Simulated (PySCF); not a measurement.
**Geometry relaxation, with input and output: C₂H₉NSi**

C₂H₉NSi, computed with PBE0-D3(BJ)/def2-SVPD geometry optimisation, gas phase (PySCF 2.14.0).

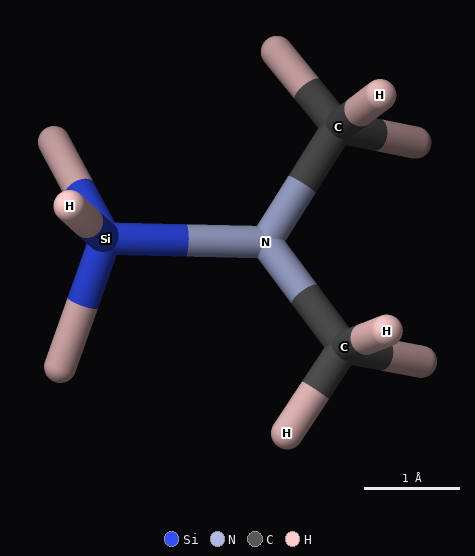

The structure as given in the input (stick view, seen at a tilt).

**The input**
```
{"job": {"xc": "PBE0", "basis": "def2-SVPD", "d3": "d3bj", "grid": 2, "kind": "geom"}, "charge": 0, "multiplicity": 1}
Si    -0.099698    -0.402746     1.597225
N      0.084934     0.201744    -0.001630
C      1.157927    -0.244146    -0.852922
C     -1.042626     0.684583    -0.756813
H     -0.661719    -1.761700     1.711508
H      1.248814    -0.401121     2.163198
H     -1.004633     0.537075     2.257758
H      2.010680    -0.538579    -0.246609
H      0.861521    -1.098700    -1.475083
H      1.463796     0.567707    -1.519816
H     -1.492076    -0.104303    -1.373782
H     -1.802389     1.067458    -0.080345
H     -0.724530     1.492729    -1.422688
```

The first line tells a small driver script what to run in PySCF; the rest is the geometry in Å.

Launch command:
```bash
OMP_NUM_THREADS=1 python <driver script> task.json out
```

**Log**
```
step   0  E = -425.40489035  max force = 0.012248
step   1  E = -425.40718464  max force = 0.002218
step   2  E = -425.40723058  max force = 0.000612
step   3  E = -425.40723436  max force = 0.000262
optimisation converged
```

**Trajectory as extended XYZ (Å, eV, eV/Å), 4 frames, from step=0 to step=3**
```
13
Properties=species:S:1:pos:R:3:forces:R:3 step=0 energy=-11575.85669
Si   -0.0997   -0.4027    1.5972    0.0576   0.1628  -0.2400
N     0.0849    0.2017   -0.0016    0.0256   0.1340  -0.6298
C     1.1579   -0.2442   -0.8529   -0.2837   0.0671   0.2826
C    -1.0426    0.6846   -0.7568    0.2650  -0.1659   0.2558
H    -0.6617   -1.7617    1.7115   -0.1994  -0.4919   0.0753
H     1.2488   -0.4011    2.1632    0.4904  -0.0720   0.3935
H    -1.0046    0.5371    2.2578   -0.3653   0.2899   0.4288
H     2.0107   -0.5386   -0.2466    0.3990  -0.1207   0.1214
H     0.8615   -1.0987   -1.4751   -0.0055  -0.2585  -0.2268
H     1.4638    0.5677   -1.5198    0.1659   0.1851  -0.2020
H    -1.4921   -0.1043   -1.3738   -0.1993  -0.1779  -0.2227
H    -1.8024    1.0675   -0.0804   -0.3526   0.1969   0.1558
H    -0.7245    1.4927   -1.4227    0.0022   0.2511  -0.1918
13
Properties=species:S:1:pos:R:3:forces:R:3 step=1 energy=-11575.91912
Si   -0.0919   -0.3572    1.5834   -0.0482  -0.1141   0.0841
N     0.0724    0.2052   -0.0511    0.0277   0.0441   0.0550
C     1.1593   -0.2431   -0.8835    0.0374  -0.0195  -0.0769
C    -1.0648    0.6940   -0.7880   -0.0481   0.0150  -0.0682
H    -0.6646   -1.7457    1.7112    0.0200   0.0494   0.0026
H     1.2606   -0.3792    2.2196   -0.0104   0.0177  -0.0497
H    -1.0096    0.5678    2.3157    0.0153   0.0053  -0.0484
H     2.0244   -0.5406   -0.2734   -0.0279   0.0115  -0.0035
H     0.8830   -1.1072   -1.5219    0.0087   0.0231   0.0289
H     1.4892    0.5682   -1.5578    0.0008  -0.0244   0.0265
H    -1.5353   -0.0872   -1.4195    0.0131   0.0209   0.0289
H    -1.8356    1.0836   -0.1074    0.0274  -0.0115  -0.0065
H    -0.7640    1.5188   -1.4597   -0.0158  -0.0175   0.0274
13
Properties=species:S:1:pos:R:3:forces:R:3 step=2 energy=-11575.92037
Si   -0.0936   -0.3616    1.5820   -0.0168  -0.0293   0.0315
N     0.0720    0.2053   -0.0510    0.0207   0.0287   0.0031
C     1.1605   -0.2436   -0.8825    0.0023  -0.0098  -0.0261
C    -1.0662    0.6949   -0.7874   -0.0135  -0.0061  -0.0197
H    -0.6645   -1.7471    1.7153    0.0021   0.0057   0.0022
H     1.2624   -0.3765    2.2068    0.0057   0.0016  -0.0097
H    -1.0094    0.5702    2.3045   -0.0039   0.0048  -0.0086
H     2.0214   -0.5417   -0.2681    0.0011   0.0008   0.0022
H     0.8856   -1.1072   -1.5201    0.0009   0.0019   0.0045
H     1.4950    0.5666   -1.5542   -0.0017   0.0002   0.0069
H    -1.5370   -0.0851   -1.4182    0.0010   0.0019   0.0045
H    -1.8345    1.0812   -0.1035    0.0001   0.0012   0.0024
H    -0.7687    1.5219   -1.4561    0.0019  -0.0014   0.0068
13
Properties=species:S:1:pos:R:3:forces:R:3 step=3 energy=-11575.92047
Si   -0.0951   -0.3629    1.5830    0.0037  -0.0026   0.0013
N     0.0733    0.2049   -0.0502    0.0067   0.0135  -0.0065
C     1.1610   -0.2433   -0.8838   -0.0007  -0.0062   0.0055
C    -1.0655    0.6941   -0.7866   -0.0063  -0.0036  -0.0001
H    -0.6665   -1.7472    1.7186   -0.0016  -0.0018   0.0009
H     1.2620   -0.3765    2.2054    0.0015  -0.0022   0.0006
H    -1.0113    0.5723    2.3008   -0.0018  -0.0002  -0.0009
H     2.0224   -0.5420   -0.2703    0.0016  -0.0004   0.0008
H     0.8857   -1.1061   -1.5220   -0.0013  -0.0004   0.0002
H     1.4949    0.5682   -1.5539   -0.0007   0.0021  -0.0002
H    -1.5362   -0.0857   -1.4173   -0.0001  -0.0010  -0.0005
H    -1.8336    1.0798   -0.1019   -0.0019   0.0013   0.0001
H    -0.7681    1.5218   -1.4541    0.0007   0.0016  -0.0010
```

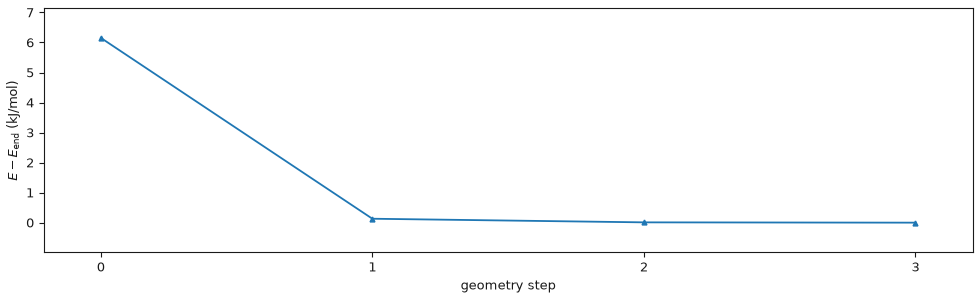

Progress of the relaxation, step by step (steps are counted from 0).

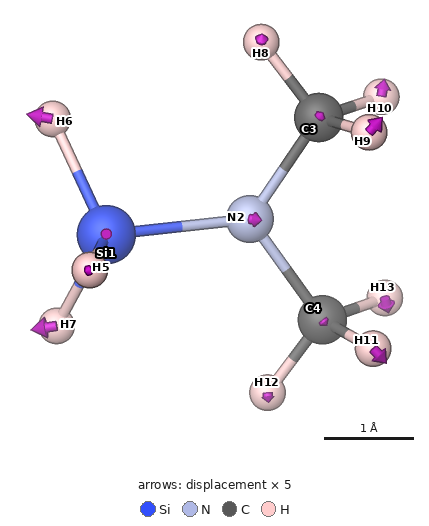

The starting structure with the displacements as pink arrows, magnified 5 times (ball-and-stick view, seen at a tilt). The two geometries are laid on each other by the best rigid fit. After 3 geometry steps the energy has fallen by 6.15 kJ/mol. The largest force component goes from 0.63 to 0.013 eV/Å. The largest moves after the best rigid fit, 0.063 Å, are those of H6 and H7. Largest moves by element: H 0.063 Å, N 0.032 Å, C 0.018 Å, Si 0.018 Å. Among the contacts that change: Si1–H6 1.462 → 1.493 Å, Si1–H5 1.475 → 1.504 Å, Si1–N2 1.719 → 1.737 Å, C3–H9 1.098 → 1.108 Å. Among the angles that change: N2–Si1–H6 105.1° → 107.9°. (Atoms are counted from 1 in the order of the input.)

**Results in brief**

| quantity | value |
| --- | --- |
| outcome | converged |
| total energy | −425.407234 hartree |
| dipole moment | 0.88 D |
| point group | Cs |
| hardware | 1 CPU thread, shared host |
| wall time | 27 s |
| peak memory | 0.61 GiB |

Hardware used: one thread of Intel Xeon 6975P-C. The machine was shared with other jobs.
